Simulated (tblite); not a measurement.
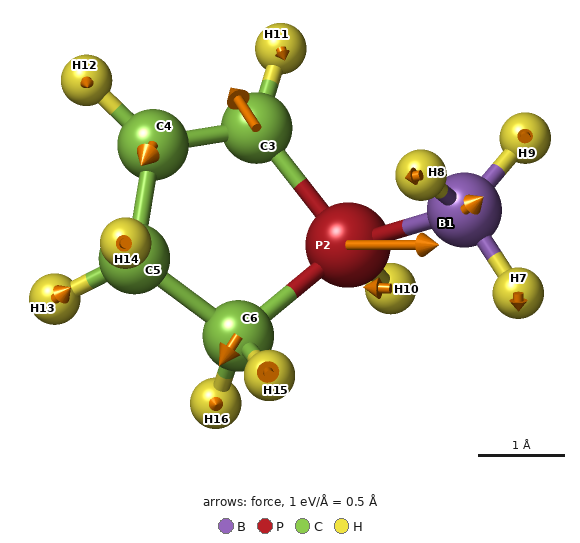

Starting geometry of C4H10BP with the computed forces as orange arrows. The picture is a ball-and-stick view, seen at a tilt.

These are results of tblite 0.8.0, GFN2-xTB geometry optimisation, gas phase, not measurements. 

**Is this structure relaxed? If not, where do the atoms go?**

It isn't relaxed: the largest force vector, on P2, is 2.58 eV/Å. The final displacements follow the starting forces only in part (cosine between the two patterns 0.41). After 50 geometry steps the energy has fallen by 7.71 kcal/mol. The largest move after the best rigid fit is that of H10, 0.20 Å. Largest moves by element: H 0.20 Å, B 0.17 Å, P 0.16 Å, C 0.06 Å. Some distances before and after: P2–C3 1.749 → 1.804 Å, P2–C6 1.815 → 1.853 Å, C4–C5 1.521 → 1.497 Å, C5–H13 1.112 → 1.093 Å. Among the angles between lasting bonds that change: C3–P2–H10 113.5° → 100.9°, C6–P2–H10 112.5° → 101.8°, B1–P2–C3 110.4° → 119.3°.
